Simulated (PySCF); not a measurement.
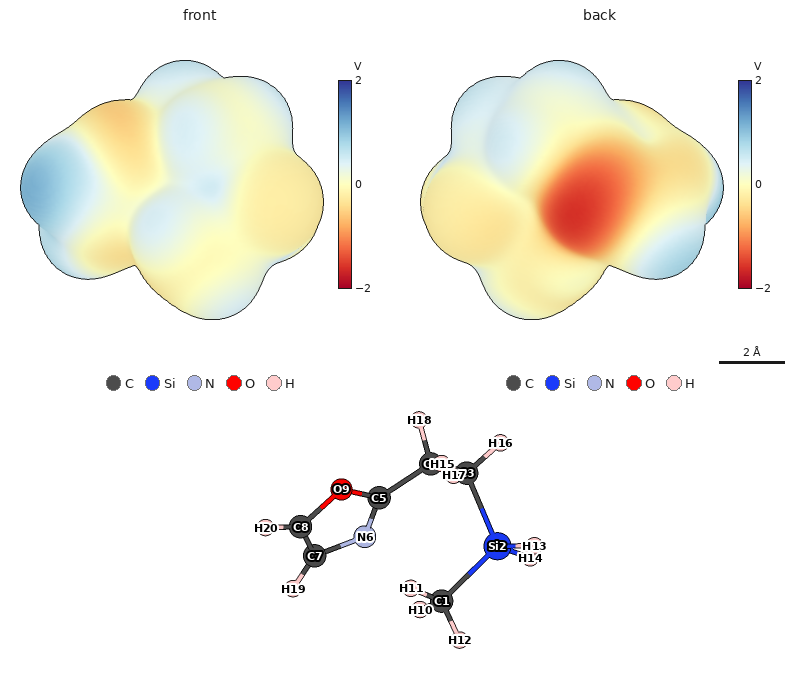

Figure. C$_{6}$H$_{11}$NOSi (SMILES C[SiH2]CCc1ncco1). The molecular electrostatic potential painted on the density surface at 0.001 e/bohr³, seen from the front and from behind; red is negative and blue positive. The bare structure is drawn below in the same view.

Geometry: GFN2-xTB.

Level of theory: PBE0/pcSseg-1, SCF density, gas phase, non-relativistic (PySCF).

```xyz
20

C    -1.3207    1.5955   -0.1179
Si   -1.9849   -0.0235   -0.8484
C    -1.0653   -1.5485   -0.1574
C     0.4134   -1.6276   -0.5521
C     1.2046   -0.5352    0.0627
N     1.8492    0.4030   -0.5566
C     2.4058    1.1702    0.4274
C     2.0642    0.6437    1.6299
O     1.2988   -0.4472    1.4030
H    -0.3655    1.8625   -0.5598
H    -1.1801    1.5244    0.9578
H    -2.0080    2.4153   -0.3038
H    -3.3998   -0.1809   -0.4789
H    -1.8538   -0.0199   -2.3101
H    -1.1371   -1.5713    0.9312
H    -1.5591   -2.4526   -0.5163
H     0.5291   -1.5532   -1.6329
H     0.8302   -2.5844   -0.2213
H     2.9987    2.0303    0.1962
H     2.2751    0.9105    2.6442
```

Question: Which sites attract a positive test charge, and which a negative one?

Answer: A positive charge is drawn to the negative regions and a negative charge to the positive ones. The most negative region (about −1.6 V) lies over N6, the most positive (about +1.1 V) over H20. N6 is a likely acceptor of a hydrogen bond.

Question: How polar is the molecule by this calculation?

Answer: Its dipole moment is 1.62 D.

Timing: the PBE0/pcSseg-1 NMR shielding run behind this (20 atoms in its input) took 44 s (wall time) on one thread of Arm Neoverse V2, with a peak memory of 0.96 GiB. The host was shared, so the time is rough.
